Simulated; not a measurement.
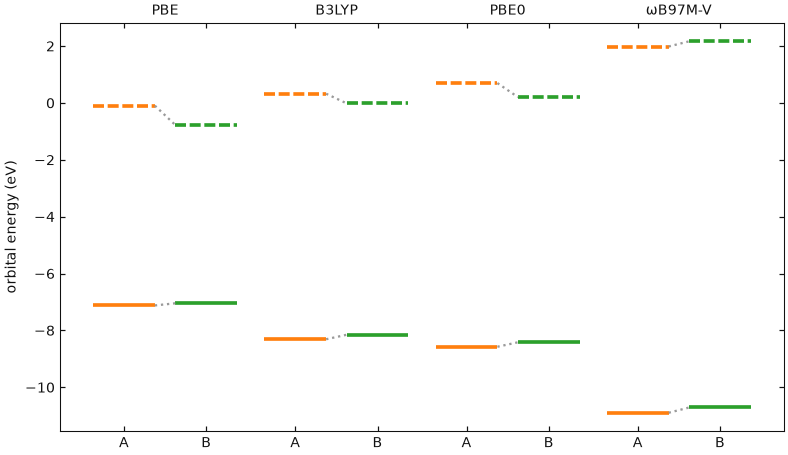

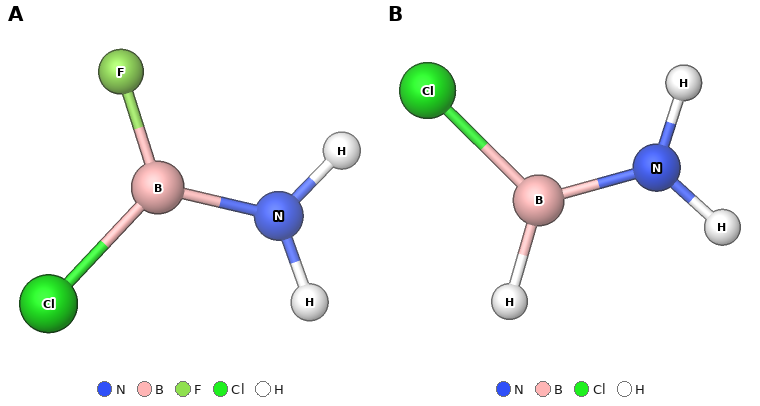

One change: A, BNH₂ClF (SMILES NB(F)Cl), becomes B, BNH₃Cl (SMILES NBCl). F on B is replaced by H. HOMO (solid) and LUMO (dashed) computed in def2-TZVPP at PBE0-D4/def2-TZVP geometries, both minima by their frequencies, gas phase. Empty levels above zero depend strongly on the basis.

> What does the change do to HOMO and LUMO?

PBE: the HOMO rises by 0.08 eV, the LUMO falls by 0.68 eV, and the separation goes from 7.03 to 6.27 eV. B3LYP: the HOMO rises by 0.16 eV, the LUMO falls by 0.34 eV, and the separation goes from 8.63 to 8.14 eV. PBE0: the HOMO rises by 0.16 eV, the LUMO falls by 0.49 eV, and the separation goes from 9.27 to 8.62 eV. ωB97M-V: the HOMO rises by 0.18 eV, the LUMO rises by 0.18 eV, and the separation goes from 12.88 to 12.88 eV.

> Do the functionals agree on the effect?

Not on every direction; the HOMO shift lies between 0.08 and 0.18 eV and the LUMO shift between −0.68 and 0.18 eV, while the separations themselves differ by up to 6.6 eV between functionals.
